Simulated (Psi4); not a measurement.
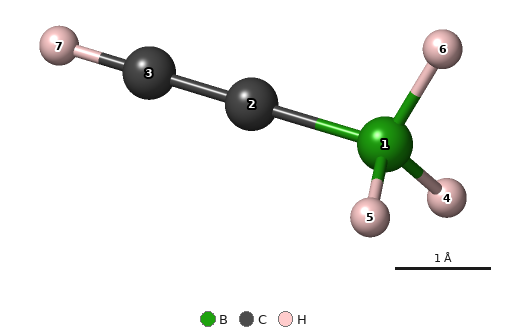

The structure (ball-and-stick view, seen at a tilt; atoms are numbered from 1 in the order of the input). Bond lengths as drawn: B–C 1.57 Å, B–H 1.23 Å, C–C 1.20 Å and C–H 1.06 Å.

## Stability calculation, with input and output: C2H4B (charge −1)

The run: stability calculation of C2H4B, charge −1, SMILES [BH3-]C#C. Method and program: HF/def2-SVP, RHF (Psi4 1.11).

The geometry comes from this level: GFN2-xTB (4 decimals).

The input (calc.py):
```python
import psi4
from rdkit import Chem

psi4.set_memory(1600000000)
psi4.set_num_threads(1)
psi4.set_output_file('run.log', False)

rd = Chem.SDMolSupplier('c2h4b.sdf', removeHs=False, sanitize=False)[0]
xyz = rd.GetConformer().GetPositions()
atoms = '\n'.join(f'{a.GetSymbol()} {x:.4f} {y:.4f} {z:.4f}' for a, (x, y, z) in zip(rd.GetAtoms(), xyz))
mol = psi4.geometry('-1 1\n' + atoms + '\nsymmetry c1\nno_reorient\nno_com')

psi4.set_options({
    'basis': 'def2-SVP',
    'scf_type': 'pk',
    'stability_analysis': 'check',
})

energy_value, wavefunction = psi4.energy("scf", molecule=mol, return_wfn=True)
print('E =', round(energy_value, 9))
```

File c2h4b.sdf:
```

     RDKit          3D

  7  6  0  0  0  0  0  0  0  0999 V2000
   -0.7626    0.5867   -0.2525 B   0  0  0  0  0  0  0  0  0  0  0  0
    0.4416   -0.3462    0.1453 C   0  0  0  0  0  0  0  0  0  0  0  0
    1.3671   -1.0539    0.4529 C   0  0  0  0  0  0  0  0  0  0  0  0
   -1.7432   -0.1032   -0.5319 H   0  0  0  0  0  0  0  0  0  0  0  0
   -0.4490    1.2675   -1.2286 H   0  0  0  0  0  0  0  0  0  0  0  0
   -1.0371    1.3260    0.6923 H   0  0  0  0  0  0  0  0  0  0  0  0
    2.1831   -1.6770    0.7225 H   0  0  0  0  0  0  0  0  0  0  0  0
  2  1  1  0
  3  2  3  0
  4  1  1  0
  5  1  1  0
  6  1  1  0
  7  3  1  0
M  CHG  1   1  -1
M  END
$$$$
```

Hardware: 1 thread of Intel Xeon (Granite Rapids), 16 GiB of memory available, shared host.

Run as:
```bash
python calc.py
```

The program's output:
```
h
    h
    h

    -----------------------------------------------------------------------

    Memory:     1.5 GiB
    Threads:    1
                ecpint, einsums, f̶o̶r̶t̶e̶, gauxc, gcp, g̶d̶m̶a̶, geometric, g̶p̶u̶_̶d̶f̶c̶c̶,
                i̶n̶t̶e̶g̶r̶a̶t̶o̶r̶x̶x̶, i̶p̶i̶, libefp, m̶d̶i̶, m̶p̶2̶d̶, m̶r̶c̶c̶, ooo,
                o̶p̶e̶n̶f̶e̶r̶m̶i̶o̶n̶p̶s̶i̶4̶, pcmsolver, p̶s̶i̶4̶f̶o̶c̶k̶c̶i̶, p̶s̶i̶x̶a̶s̶,
                p̶y̶e̶i̶n̶s̶u̶m̶s̶, r̶e̶s̶p̶, s̶i̶m̶i̶n̶t̶, s̶n̶s̶m̶p̶2̶,
                v̶2̶r̶d̶m̶_̶c̶a̶s̶s̶c̶f̶

   => Loading Basis Set <=

    Name: DEF2-SVP
    Role: ORBITAL
    Keyword: BASIS

         ---------------------------------------------------------
                                   SCF
                              RHF Reference
                        1 Threads,   1525 MiB Core
         ---------------------------------------------------------

  ==> Geometry <==

    Molecular point group: c1
    Full point group: C1

    Geometry (in Angstrom), charge = -1, multiplicity = 1:

       Center              X                  Y                   Z               Mass
    ------------   -----------------  -----------------  -----------------  -----------------
         B           -0.762600000000     0.586700000000    -0.252500000000    11.009305360000
         C            0.441600000000    -0.346200000000     0.145300000000    12.000000000000
         C            1.367100000000    -1.053900000000     0.452900000000    12.000000000000
         H           -1.743200000000    -0.103200000000    -0.531900000000     1.007825032230
         H           -0.449000000000     1.267500000000    -1.228600000000     1.007825032230
         H           -1.037100000000     1.326000000000     0.692300000000     1.007825032230
         H            2.183100000000    -1.677000000000     0.722500000000     1.007825032230

  Running in c1 symmetry.

  Rotational constants: A =      4.14061  B =      0.24321  C =      0.24321 [cm^-1]
  Rotational constants: A = 124132.45901  B =   7291.37667  C =   7291.30044 [MHz]
  Nuclear repulsion =   51.234282666670801

  Charge       = -1
  Multiplicity = 1
  Electrons    = 22
  Nalpha       = 11
  Nbeta        = 11

  ==> Algorithm <==

  SCF Algorithm Type is PK.
  DIIS enabled.
  MOM disabled.
  Fractional occupation disabled.
  Guess Type is SAD.
  Energy threshold   = 1.00e-06
  Density threshold  = 1.00e-06
  Integral threshold = 1.00e-12

  ==> Primary Basis <==

  Basis Set: DEF2-SVP
    Blend: DEF2-SVP
    Number of shells: 30
    Number of basis functions: 62
    Number of Cartesian functions: 65
    Spherical Harmonics?: true
    Max angular momentum: 2

  ==> Integral Setup <==

  Using in-core PK algorithm.
   Calculation information:
      Number of atoms:                   7
      Number of AO shells:              30
      Number of primitives:             56
      Number of atomic orbitals:        65
      Number of basis functions:        62

      Integral cutoff                 1.00e-12
      Number of threads:                 1

  Performing in-core PK
  Using 3816162 doubles for integral storage.
  We computed 104981 shell quartets total.
  Whereas there are 108345 unique shell quartets.

  ==> DiskJK: Disk-Based J/K Matrices <==

    J tasked:                  Yes
    K tasked:                  Yes
    wK tasked:                  No
    Memory [MiB]:             1144
    Schwarz Cutoff:          1E-12

  Minimum eigenvalue in the overlap matrix is 8.9005214300E-04.
  Reciprocal condition number of the overlap matrix is 1.7742535291E-04.
    Using symmetric orthogonalization.

  ==> Pre-Iterations <==

  SCF Guess: Superposition of Atomic Densities via on-the-fly atomic UHF (no occupation information).

   -------------------------
    Irrep   Nso     Nmo
   -------------------------
     A         62      62
   -------------------------
    Total      62      62
   -------------------------

  ==> Iterations <==

                        Total Energy        Delta E     RMS |[F,P]|

   @RHF iter SAD:  -101.46401985006209   -1.01464e+02   0.00000e+00
   @RHF iter   1:  -102.49501611484756   -1.03100e+00   6.11174e-03 DIIS/ADIIS
   @RHF iter   2:  -102.58488292289886   -8.98668e-02   3.09067e-03 DIIS/ADIIS
   @RHF iter   3:  -102.60540183544045   -2.05189e-02   8.17133e-04 DIIS/ADIIS
   @RHF iter   4:  -102.60706813356860   -1.66630e-03   2.49126e-04 DIIS/ADIIS
   @RHF iter   5:  -102.60734285179291   -2.74718e-04   3.83656e-05 DIIS
   @RHF iter   6:  -102.60734975355777   -6.90176e-06   9.58188e-06 DIIS
   @RHF iter   7:  -102.60735014677189   -3.93214e-07   1.19337e-06 DIIS
   @RHF iter   8:  -102.60735015299940   -6.22751e-09   2.52785e-07 DIIS
  Energy and wave function converged.

    SO Integrals not on disk. Computing...done.
	Presorting SO-basis two-electron integrals.
	Sorting File: SO Ints (nn|nn) nbuckets = 1
	Constructing frozen core operators
	Starting first half-transformation.
	Sorting half-transformed integrals.
	First half integral transformation complete.
	Starting second half-transformation.
	Two-electron integral transformation complete.
	Starting first half-transformation.
	Sorting half-transformed integrals.
	First half integral transformation complete.
	Starting second half-transformation.
	Two-electron integral transformation complete.
    Lowest singlet (RHF->RHF) stability eigenvalues:
       A 0.205364         A 0.205372         A 0.307561         A 0.315894
       A 0.315933

    Lowest triplet (RHF->UHF) stability eigenvalues:
       A 0.040505         A 0.109083         A 0.109097         A 0.252469
       A 0.268546

  ==> Post-Iterations <==

    Orbital Energies [Eh]
    ---------------------

    Doubly Occupied:

       1A    -11.015412     2A    -11.008234     3A     -7.322896
       4A     -0.795907     5A     -0.547114     6A     -0.482187
       7A     -0.287516     8A     -0.247160     9A     -0.247054
      10A     -0.162088    11A     -0.162081

    Virtual:

      12A      0.360966    13A      0.404779    14A      0.404845
      15A      0.446471    16A      0.504653    17A      0.504778
      18A      0.549194    19A      0.558560    20A      0.637576
      21A      0.650294    22A      0.650400    23A      0.788235
      24A      0.919770    25A      0.919936    26A      1.017422
      27A      1.076990    28A      1.077027    29A      1.096147
      30A      1.111555    31A      1.111841    32A      1.232081
      33A      1.353065    34A      1.457106    35A      1.457353
      36A      1.460680    37A      1.720485    38A      1.821359
      39A      1.821666    40A      1.924061    41A      1.924695
      42A      1.983735    43A      2.028820    44A      2.036505
      45A      2.036928    46A      2.137767    47A      2.138184
      48A      2.403878    49A      2.404978    50A      2.455310
      51A      2.505560    52A      2.507775    53A      2.659900
      54A      2.683351    55A      2.684595    56A      3.022727
      57A      3.089275    58A      3.089504    59A      3.405832
      60A      3.411025    61A      3.411359    62A      4.338062

    Final Occupation by Irrep:
              A
    DOCC [    11 ]
    NA   [    11 ]
    NB   [    11 ]

  @RHF Final Energy:  -102.60735015299940

   => Energetics <=

    Nuclear Repulsion Energy =             51.2342826666708007
    One-Electron Energy =                -243.1279443598347711
    Two-Electron Energy =                  89.2863115401645757
    Total Energy =                       -102.6073501529994019

Computation Completed

Properties will be evaluated at   0.000000,   0.000000,   0.000000 [a0]

Properties computed using the SCF density matrix

 Multipole Moments:

 ------------------------------------------------------------------------------------
     Multipole            Electronic (a.u.)      Nuclear  (a.u.)        Total (a.u.)
 ------------------------------------------------------------------------------------

 L = 1.  Multiply by 2.5417464519 to convert [e a0] to [Debye]
 Dipole X            :        -10.5572739           11.3251287            0.7678547
 Dipole Y            :          8.2068276           -8.7944074           -0.5875799
 Dipole Z            :         -3.4898504            3.7435475            0.2536970
 Magnitude           :                                                    0.9996065

 ------------------------------------------------------------------------------------

	total time  =          1 seconds =       0.02 minutes
```

Standard output:
```
E = -102.607350153
```

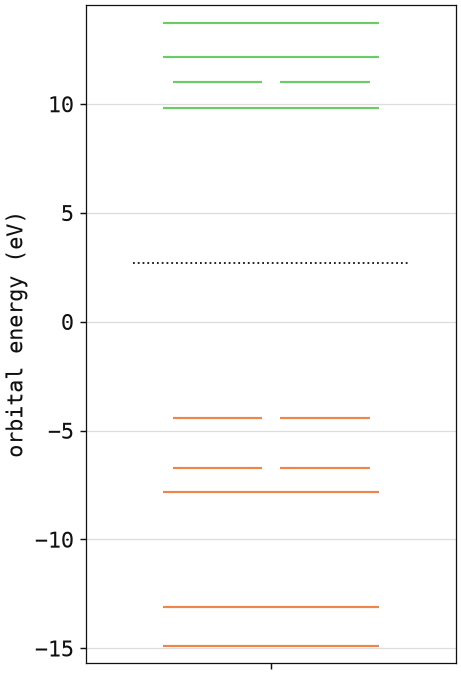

Orbital energies near the frontier; the dotted line parts filled from empty levels, and levels within 0.02 eV of each other stand side by side. Highest filled −4.41 eV, lowest empty 9.82 eV, 14.23 eV apart.

Summary:

- outcome: converged
- total energy: −102.607350 hartree
- basis functions: 62
- HOMO: −4.41 eV
- LUMO: 9.82 eV
- wall time: 2.1 s
- peak memory: 0.32 GiB
